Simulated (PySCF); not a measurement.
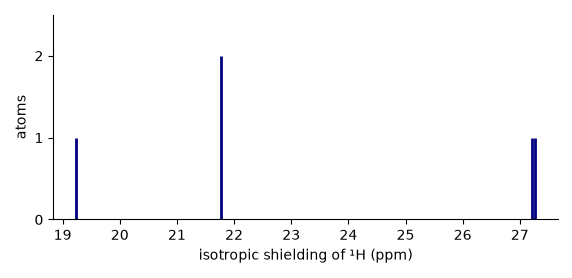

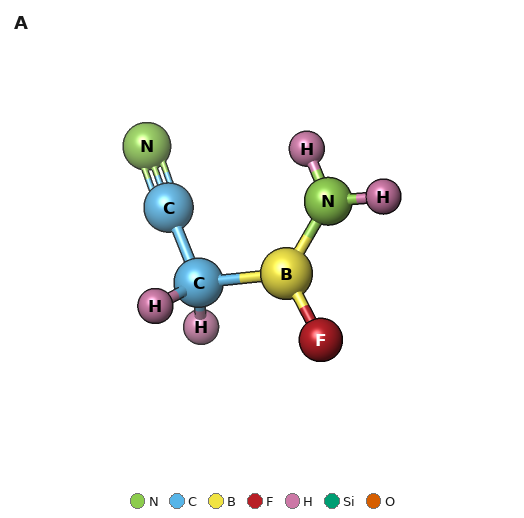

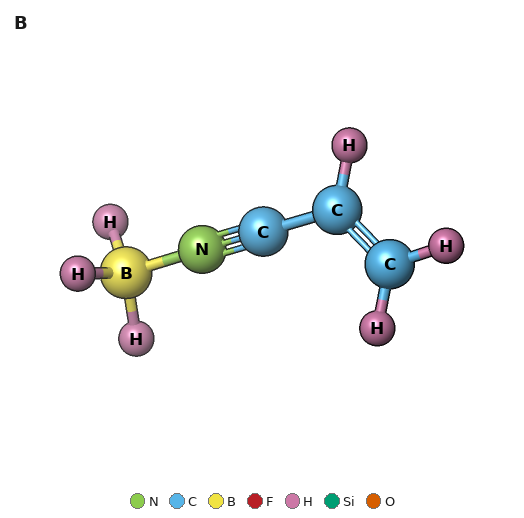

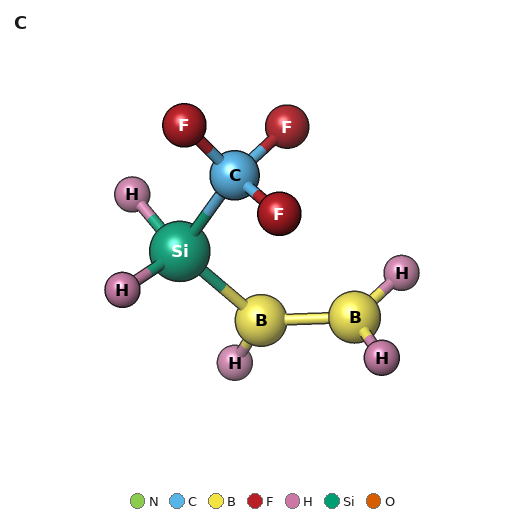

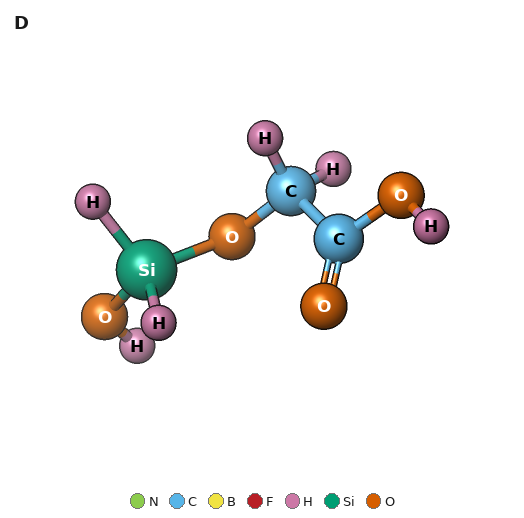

The sticks are computed shieldings of one of the molecules, for one fixed geometry (GFN2-xTB) with near-equal lines merged to their mean. Low shielding means a high chemical shift. Method: GIAO PBE0/pcSseg-1 NMR shielding, non-relativistic, gas phase (PySCF 2.14.0).

Question: Match the spectrum to a structure.

Answer: C, `BB[SiH2]C(F)(F)F`. Its 5 H atoms give lines at 19.24, 21.77 (2 atoms), 27.22, 27.27 ppm.

The geometry is semi-empirical. Around B, Si such bond lengths and angles can be off by a tenth of an ångström or more and by several degrees, and values that hang on the shape move with them.

Cost: 4 timed runs behind this (PBE0/pcSseg-1 NMR shielding; inputs of 10 to 13 atoms) needed 17 to 37 s of wall time each, on one thread of Arm Neoverse N1. The hosts were shared with other jobs.
